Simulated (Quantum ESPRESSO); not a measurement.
# Tuning the work function of Ta(100), part 4 of 8

Aim: how a monolayer of each of several elements shifts the work function of Ta(100).

Quantum ESPRESSO 7.5; plane-wave DFT, PBE, GBRV ultrasoft pseudopotentials.

So far. Step 5 (Projections on atomic orbitals, clean face): The atomic orbitals miss 0.1 % of the occupied states; for empty states the projections can miss much more. Step 6 (Relaxing the ions, F overlayer): The relaxation lowers the energy by 94 meV an atom. On the free atoms the largest force ends at 0.006 eV/Å.

**7. SCF with pw.x, F overlayer**

Contents of F.esm.in:

```
&control
  prefix = 'F.esm'
  outdir = './out'
  pseudo_dir = './pseudo'
  calculation = 'scf'
  tprnfor = .true.
/
&system
  ibrav = 0
  nat = 6
  ntyp = 2
  ecutwfc = 40
  ecutrho = 200
  occupations = 'smearing'
  smearing = 'mv'
  degauss = 0.02
  assume_isolated = 'esm'
  esm_bc = 'bc1'
/
&electrons
  conv_thr = 1e-07
  mixing_beta = 0.4
  electron_maxstep = 120
  mixing_mode = 'local-TF'
/
ATOMIC_SPECIES
  Ta  180.9479  ta_pbe_v1.uspp.F.UPF
  F   18.9984  f_pbe_v1.4.uspp.F.UPF
CELL_PARAMETERS angstrom
  3.31000000000000 0.00000000000000 0.00000000000000
  0.00000000000000 3.31000000000000 0.00000000000000
  0.00000000000000 0.00000000000000 25.62000000000000
ATOMIC_POSITIONS crystal
  Ta  0.000000000000 0.000000000000 -0.151068153050
  Ta  0.500000000000 0.500000000000 -0.086470182650
  Ta  0.000000000000 0.000000000000 -0.021872212350
  Ta  0.500000000000 0.500000000000 0.042745294950
  Ta  0.000000000000 0.000000000000 0.101936743050
  F   0.500000000000 0.500000000000 0.151068153050
K_POINTS automatic
  8 8 1 0 0 0
```

Command:

```sh
OMP_NUM_THREADS=1 mpirun -n 4 pw.x -nk 4 -in F.esm.in > F.esm.out
```

Log:

```text
[banner, memory and clock lines left out]
Program PWSCF v.7.5 starts
[citation notice left out]

[...]
Message from routine setup:
[...]
bravais-lattice index     =            0
     lattice parameter (alat)  =       6.2550  a.u.
     unit-cell volume          =    1894.2257 (a.u.)^3
     number of atoms/cell      =            6
     number of atomic types    =            2
     number of electrons       =        72.00
     number of Kohn-Sham states=           43
     kinetic-energy cutoff     =      40.0000  Ry
     charge density cutoff     =     200.0000  Ry
     scf convergence threshold =      1.0E-07
     mixing beta               =       0.4000
     number of iterations used =            8  local-TF  mixing
     Exchange-correlation=  SLA  PW   PBX  PBC
                           (   1   4   3   4   0   0   0)

     Effective Screening Medium Method
     Boundary Conditions: Vacuum-Slab-Vacuum
     total charge in unit cell        =   0.0000
     grid points for fit at edges     =        4

[...]
PseudoPot. # 1 for Ta read from file:
     ./pseudo/ta_pbe_v1.uspp.F.UPF
     Pseudo is Ultrasoft + core correction, Zval = 13.0
     Generated by new atomic code, or converted to UPF format
     Using radial grid of  921 points,  7 beta functions with:
                l(1) =   0
                l(2) =   0
                l(3) =   1
                l(4) =   1
                l(5) =   2
                l(6) =   2
                l(7) =   3
     Q(r) pseudized with  6 coefficients,  rinner =    1.300   1.300   1.300
                                                       1.300   1.300   1.300
                                                       1.300

     PseudoPot. # 2 for F  read from file:
     ./pseudo/f_pbe_v1.4.uspp.F.UPF
     Pseudo is Ultrasoft, Zval =  7.0
     Generated by new atomic code, or converted to UPF format
     Using radial grid of  799 points,  4 beta functions with:
                l(1) =   0
                l(2) =   0
                l(3) =   1
                l(4) =   1
     Q(r) pseudized with  8 coefficients,  rinner =    0.950   0.950   0.950

     atomic species   valence    mass     pseudopotential
     Ta               13.00   180.94790     Ta( 1.00)
     F                 7.00    18.99840     F ( 1.00)

      8 Sym. Ops. (no inversion) found

[...]
number of k points=    15  Marzari-Vanderbilt smearing, width (Ry)=  0.0200
[...]
Dense  grid:    90381 G-vectors     FFT dimensions: (  30,  30, 225)

     Smooth grid:    64803 G-vectors     FFT dimensions: (  25,  25, 200)

     Initial potential from superposition of free atoms

     starting charge      71.9944, renormalised to      72.0000

     negative rho (up, down):  4.728E-01 0.000E+00
     Starting wfcs are   69 randomized atomic wfcs

     per-process dynamical memory:   103.0 Mb

     Self-consistent Calculation

     iteration #  1     ecut=    40.00 Ry     beta= 0.40
     Davidson diagonalization with overlap
     ethr =  1.00E-02,  avg # of iterations =  1.2

     negative rho (up, down):  4.768E-01 0.000E+00

     total energy              =    -757.78619195 Ry
     estimated scf accuracy    <       3.67711790 Ry

     iteration #  2     ecut=    40.00 Ry     beta= 0.40
[...]
negative rho (up, down):  4.897E-01 0.000E+00

[...]
total energy              =    -757.38652977 Ry
     estimated scf accuracy    <       2.15094483 Ry

     iteration #  3     ecut=    40.00 Ry     beta= 0.40
[...]
negative rho (up, down):  4.860E-01 0.000E+00

[...]
total energy              =    -757.66598928 Ry
     estimated scf accuracy    <       1.82801428 Ry

     iteration #  4     ecut=    40.00 Ry     beta= 0.40
[...]
negative rho (up, down):  4.844E-01 0.000E+00

[...]
total energy              =    -757.71181678 Ry
     estimated scf accuracy    <       0.16713171 Ry

     iteration #  5     ecut=    40.00 Ry     beta= 0.40
[...]
negative rho (up, down):  4.865E-01 0.000E+00

[...]
total energy              =    -757.83834865 Ry
     estimated scf accuracy    <       1.54501326 Ry

     iteration #  6     ecut=    40.00 Ry     beta= 0.40
[...]
negative rho (up, down):  4.881E-01 0.000E+00

[...]
total energy              =    -757.77479703 Ry
     estimated scf accuracy    <       0.97530175 Ry

[...]
iteration # 41     ecut=    40.00 Ry     beta= 0.40
[...]
negative rho (up, down):  4.915E-01 0.000E+00

[...]
total energy              =    -757.83982394 Ry
     estimated scf accuracy    <       0.00000013 Ry

     iteration # 42     ecut=    40.00 Ry     beta= 0.40
[...]
negative rho (up, down):  4.915E-01 0.000E+00

[...]
total energy              =    -757.83981140 Ry
     estimated scf accuracy    <       0.00000029 Ry

     iteration # 43     ecut=    40.00 Ry     beta= 0.40
[...]
negative rho (up, down):  4.916E-01 0.000E+00

[...]
total energy              =    -757.83979366 Ry
     estimated scf accuracy    <       0.00000011 Ry

     iteration # 44     ecut=    40.00 Ry     beta= 0.40
[...]
negative rho (up, down):  4.916E-01 0.000E+00

[...]
End of self-consistent calculation

          k = 0.0000 0.0000 0.0000 (  8049 PWs)   bands (ev):

   -72.9058 -72.6397 -71.7074 -71.6171 -71.5219 -39.3986 -39.3257 -39.3257
   -39.1698 -38.9878 -38.9878 -38.4299 -38.2893 -38.2893 -38.2021 -37.9749
   -37.9749 -37.8421 -37.7208 -37.7208 -28.3144 -12.0026 -10.9359  -9.7166
    -9.7166  -9.6936  -8.2264  -8.1825  -7.7682  -7.3833  -6.0967  -5.7188
    -4.4346  -3.9034  -3.9033  -3.8781  -3.8778  -3.8719  -3.5083  -3.2633
    -3.2630  -3.1039  -2.9975

          k = 0.0000 0.1250 0.0000 (  8071 PWs)   bands (ev):

   -72.9043 -72.6384 -71.7022 -71.6174 -71.5245 -39.4050 -39.3622 -39.3159
   -39.1738 -39.0235 -38.9795 -38.4246 -38.3736 -38.2710 -38.1381 -38.0214
   -37.9790 -37.8062 -37.7430 -37.7428 -28.3015 -11.7252 -10.7753  -9.9221
    -9.7290  -9.4992  -8.0674  -7.9584  -7.6143  -7.2044  -6.0874  -5.6307
    -4.6034  -4.4373  -4.3790  -4.2147  -3.9401  -3.7930  -3.7000  -3.5613
    -2.8188  -2.5011  -2.3649

[...]
the Fermi energy is    -4.3525 ev

!    total energy              =    -757.83979169 Ry
     estimated scf accuracy    <       0.00000004 Ry
     smearing contrib. (-TS)   =      -0.00158006 Ry
     internal energy E=F+TS    =    -757.83821163 Ry

     The total energy is F=E-TS. E is the sum of the following terms:
     one-electron contribution =    9298.29013338 Ry
     hartree contribution      =   -4670.71584065 Ry
     xc contribution           =    -220.22510717 Ry
     ewald contribution        =   -5165.18739719 Ry

     convergence has been achieved in  44 iterations

     negative rho (up, down):  4.916E-01 0.000E+00

     Forces acting on atoms (cartesian axes, Ry/au):

     atom    1 type  1   force =     0.00000000    0.00000000    0.05101592
     atom    2 type  1   force =     0.00000000    0.00000000   -0.05647274
     atom    3 type  1   force =     0.00000000    0.00000000    0.00566142
     atom    4 type  1   force =     0.00000000    0.00000000    0.00017861
     atom    5 type  1   force =     0.00000000    0.00000000    0.00064620
     atom    6 type  2   force =     0.00000000    0.00000000   -0.00091490

     Total force =     0.076323     Total SCF correction =     0.000968

[...]
```

It took 2.4 min on 4 MPI ranks of Intel Xeon Platinum 8559C (Emerald Rapids), shared host; peak memory 1 GiB.

This step gave:

| Quantity | Value |
| --- | --- |
| free energy | -10310.9356 eV |
| Fermi energy | -4.353 eV |
| vacuum line at the lower end of the cell, over the Fermi level | 3.995 eV |
| vacuum line at the upper end of the cell, over the Fermi level | 4.710 eV |

The potential energy, planar mean oscillates, so the rows of the table below give means over windows of 2 Å about each position, cut where the curve ends. Its maxima inside the range that stand out by 2 % of the span (Å: eV): -2.3: -4.87, -0.6: -4.90, 1.0: -4.89, 3.3: -5.29. Its minima: -3.1: -6.14, -1.4: -6.17, 0.2: -6.13, 1.9: -7.58, 3.8: -5.86.

Electrostatic potential energy of an electron; zero at the Fermi level. The potential energy, planar mean by z; means over each step:

```csv
z (Å),"potential energy, planar mean (eV)"
-12,3.99
-10,3.99
-8,3.98
-6,3.09
-4,-4.57
-2,-5.53
0,-5.43
2,-6.33
4,-1.82
6,4.67
8,4.71
10,4.71
12,4.71
```

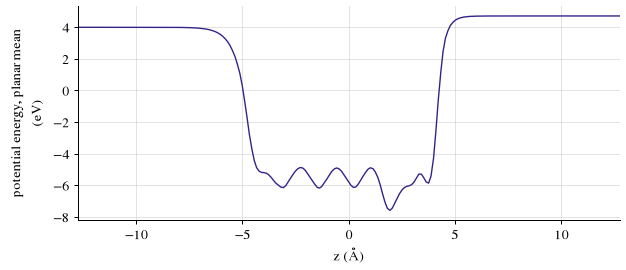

Potential energy, planar mean against z.

The covered face stands at 4.71 eV against 3.75 eV when clean.

Inside the slab this potential holds the local part of the pseudopotentials, which can be repulsive at the nuclei; only its value in the vacuum has a meaning of its own.

**8. Projections on atomic orbitals, F overlayer**

Contents of F.pdos.in:

```
&projwfc
  prefix = 'F.esm'
  outdir = './out'
  filpdos = 'F.pdos'
  Emin = -12.352
  Emax = -0.353
  DeltaE = 0.1
  ngauss = 0
  degauss = 0.01
/
```

Command:

```sh
OMP_NUM_THREADS=1 mpirun -n 4 projwfc.x -in F.pdos.in > F.pdos.out
```

Log:

```text
[banner, memory and clock lines left out]
Program PROJWFC v.7.5 starts

          URL

     ./out/F.esm.save/

     IMPORTANT: XC functional enforced from input :
     Exchange-correlation= PBE
                           (   1   4   3   4   0   0   0)
     Any further DFT definition will be discarded
     Please, verify this is what you really want

     negative rho (up, down):  4.916E-01 0.000E+00

     Gaussian broadening (read from input): ngauss,degauss=   0    0.010000

     Calling projwave ....
     one sub-group per band group will be used

     linear algebra parallelized on   4 procs

  Problem Sizes
  natomwfc =           69
  nx       =           35
  nbnd     =           43
  nkstot   =           15
  npwx     =         2104
  nkb      =          133

     Atomic states used for projection
     (read from pseudopotential files):

     state #   1: atom   1 (Ta ), wfc  1 (l=0 m= 1)
     state #   2: atom   1 (Ta ), wfc  2 (l=1 m= 1)
     state #   3: atom   1 (Ta ), wfc  2 (l=1 m= 2)
     state #   4: atom   1 (Ta ), wfc  2 (l=1 m= 3)
     state #   5: atom   1 (Ta ), wfc  3 (l=2 m= 1)
     state #   6: atom   1 (Ta ), wfc  3 (l=2 m= 2)
     state #   7: atom   1 (Ta ), wfc  3 (l=2 m= 3)
     state #   8: atom   1 (Ta ), wfc  3 (l=2 m= 4)
     state #   9: atom   1 (Ta ), wfc  3 (l=2 m= 5)
     state #  10: atom   1 (Ta ), wfc  4 (l=0 m= 1)
     state #  11: atom   1 (Ta ), wfc  5 (l=1 m= 1)
     state #  12: atom   1 (Ta ), wfc  5 (l=1 m= 2)
     state #  13: atom   1 (Ta ), wfc  5 (l=1 m= 3)
     state #  14: atom   2 (Ta ), wfc  1 (l=0 m= 1)
     state #  15: atom   2 (Ta ), wfc  2 (l=1 m= 1)
     state #  16: atom   2 (Ta ), wfc  2 (l=1 m= 2)
     state #  17: atom   2 (Ta ), wfc  2 (l=1 m= 3)
     state #  18: atom   2 (Ta ), wfc  3 (l=2 m= 1)
     state #  19: atom   2 (Ta ), wfc  3 (l=2 m= 2)
     state #  20: atom   2 (Ta ), wfc  3 (l=2 m= 3)
     state #  21: atom   2 (Ta ), wfc  3 (l=2 m= 4)
     state #  22: atom   2 (Ta ), wfc  3 (l=2 m= 5)
     state #  23: atom   2 (Ta ), wfc  4 (l=0 m= 1)
     state #  24: atom   2 (Ta ), wfc  5 (l=1 m= 1)
     state #  25: atom   2 (Ta ), wfc  5 (l=1 m= 2)
     state #  26: atom   2 (Ta ), wfc  5 (l=1 m= 3)
     state #  27: atom   3 (Ta ), wfc  1 (l=0 m= 1)
     state #  28: atom   3 (Ta ), wfc  2 (l=1 m= 1)
     state #  29: atom   3 (Ta ), wfc  2 (l=1 m= 2)
     state #  30: atom   3 (Ta ), wfc  2 (l=1 m= 3)
     state #  31: atom   3 (Ta ), wfc  3 (l=2 m= 1)
     state #  32: atom   3 (Ta ), wfc  3 (l=2 m= 2)
     state #  33: atom   3 (Ta ), wfc  3 (l=2 m= 3)
     state #  34: atom   3 (Ta ), wfc  3 (l=2 m= 4)
     state #  35: atom   3 (Ta ), wfc  3 (l=2 m= 5)
     state #  36: atom   3 (Ta ), wfc  4 (l=0 m= 1)
     state #  37: atom   3 (Ta ), wfc  5 (l=1 m= 1)
     state #  38: atom   3 (Ta ), wfc  5 (l=1 m= 2)
     state #  39: atom   3 (Ta ), wfc  5 (l=1 m= 3)
     state #  40: atom   4 (Ta ), wfc  1 (l=0 m= 1)
     state #  41: atom   4 (Ta ), wfc  2 (l=1 m= 1)
     state #  42: atom   4 (Ta ), wfc  2 (l=1 m= 2)
     state #  43: atom   4 (Ta ), wfc  2 (l=1 m= 3)
     state #  44: atom   4 (Ta ), wfc  3 (l=2 m= 1)
     state #  45: atom   4 (Ta ), wfc  3 (l=2 m= 2)
     state #  46: atom   4 (Ta ), wfc  3 (l=2 m= 3)
     state #  47: atom   4 (Ta ), wfc  3 (l=2 m= 4)
     state #  48: atom   4 (Ta ), wfc  3 (l=2 m= 5)
     state #  49: atom   4 (Ta ), wfc  4 (l=0 m= 1)
     state #  50: atom   4 (Ta ), wfc  5 (l=1 m= 1)
     state #  51: atom   4 (Ta ), wfc  5 (l=1 m= 2)
     state #  52: atom   4 (Ta ), wfc  5 (l=1 m= 3)
     state #  53: atom   5 (Ta ), wfc  1 (l=0 m= 1)
     state #  54: atom   5 (Ta ), wfc  2 (l=1 m= 1)
     state #  55: atom   5 (Ta ), wfc  2 (l=1 m= 2)
     state #  56: atom   5 (Ta ), wfc  2 (l=1 m= 3)
     state #  57: atom   5 (Ta ), wfc  3 (l=2 m= 1)
     state #  58: atom   5 (Ta ), wfc  3 (l=2 m= 2)
     state #  59: atom   5 (Ta ), wfc  3 (l=2 m= 3)
     state #  60: atom   5 (Ta ), wfc  3 (l=2 m= 4)
     state #  61: atom   5 (Ta ), wfc  3 (l=2 m= 5)
     state #  62: atom   5 (Ta ), wfc  4 (l=0 m= 1)
     state #  63: atom   5 (Ta ), wfc  5 (l=1 m= 1)
     state #  64: atom   5 (Ta ), wfc  5 (l=1 m= 2)
     state #  65: atom   5 (Ta ), wfc  5 (l=1 m= 3)
     state #  66: atom   6 (F  ), wfc  1 (l=0 m= 1)
     state #  67: atom   6 (F  ), wfc  2 (l=1 m= 1)
     state #  68: atom   6 (F  ), wfc  2 (l=1 m= 2)
     state #  69: atom   6 (F  ), wfc  2 (l=1 m= 3)

[... projections of each state ...]
Lowdin Charges:

     Atom #   1: total charge =  12.8801, s =  2.4367,
     Atom #   1: total charge =  12.8801, p =  6.8029, pz=  2.1948, px=  2.3040, py=  2.3040,
     Atom #   1: total charge =  12.8801, d =  3.6405, dz2=  0.7537, dxz=  0.7027, dyz=  0.7027, dx2-y2=  0.7306, dxy=  0.7508,
     Atom #   2: total charge =  13.1050, s =  2.2975,
     Atom #   2: total charge =  13.1050, p =  7.0027, pz=  2.3543, px=  2.3242, py=  2.3242,
     Atom #   2: total charge =  13.1050, d =  3.8049, dz2=  0.6515, dxz=  0.8573, dyz=  0.8573, dx2-y2=  0.6175, dxy=  0.8214,
     Atom #   3: total charge =  12.9654, s =  2.2759,
     Atom #   3: total charge =  12.9654, p =  6.9084, pz=  2.3157, px=  2.2963, py=  2.2963,
     Atom #   3: total charge =  12.9654, d =  3.7812, dz2=  0.6174, dxz=  0.8199, dyz=  0.8199, dx2-y2=  0.7200, dxy=  0.8039,
     Atom #   4: total charge =  13.0626, s =  2.2869,
     Atom #   4: total charge =  13.0626, p =  6.9105, pz=  2.2650, px=  2.3228, py=  2.3228,
     Atom #   4: total charge =  13.0626, d =  3.8652, dz2=  0.6116, dxz=  0.8778, dyz=  0.8778, dx2-y2=  0.6086, dxy=  0.8892,
     Atom #   5: total charge =  12.5672, s =  2.3522,
     Atom #   5: total charge =  12.5672, p =  6.6623, pz=  2.1833, px=  2.2395, py=  2.2395,
     Atom #   5: total charge =  12.5672, d =  3.5527, dz2=  0.7722, dxz=  0.6863, dyz=  0.6863, dx2-y2=  0.7276, dxy=  0.6803,
     Atom #   6: total charge =   7.3543, s =  1.8744,
     Atom #   6: total charge =   7.3543, p =  5.4799, pz=  1.8657, px=  1.8071, py=  1.8071,
     Atom #   6: total charge =   7.3543, d =  0.0000, dz2=  0.0000, dxz=  0.0000, dyz=  0.0000, dx2-y2=  0.0000, dxy=  0.0000,
     Spilling Parameter:   0.0009

Note: The following floating-point exceptions are signalling: IEEE_DIVIDE_BY_ZERO IEEE_UNDERFLOW_FLAG IEEE_DENORMAL
Note: The following floating-point exceptions are signalling: IEEE_DIVIDE_BY_ZERO IEEE_UNDERFLOW_FLAG IEEE_DENORMAL
Note: The following floating-point exceptions are signalling: IEEE_DIVIDE_BY_ZERO IEEE_UNDERFLOW_FLAG IEEE_DENORMAL
Note: The following floating-point exceptions are signalling: IEEE_DIVIDE_BY_ZERO IEEE_UNDERFLOW_FLAG IEEE_DENORMAL
```

The job ended after 2.1 s (4 MPI ranks; peak memory 0.29 GiB).

Read from the output:

| Item | Value |
| --- | --- |
| spilling of the projection | 9.00e-4 |

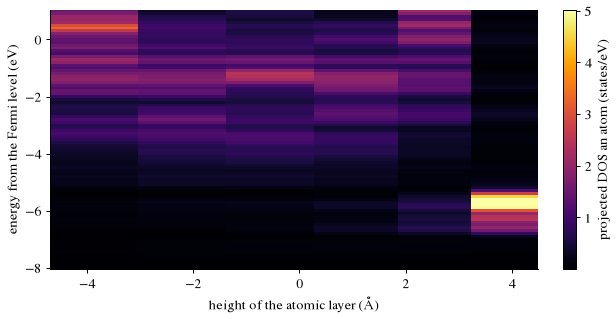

Projected DOS an atom over height of the atomic layer and energy from the Fermi level. Columns are the atomic layers from the bottom up.

The atomic orbitals miss 0.1 % of the occupied states; for empty states the projections can miss much more.

[end of part 4 of 8]

[Logs are printed without paths, hosts, clocks, repeated set-up lines and the standing remarks that a program may print on its own settings, such as how far it seeks lower states.]

[Hosts, paths, dates, database ids (printed as entryN), source tags and the programs' standing remarks are cut or masked in the printed files.]

[Maps of the electrostatic potential energy from the unnamed code leave out the sawtooth potential of an applied field or a dipole correction, so their vacuum need not be flat; planar profiles and work functions include it.]
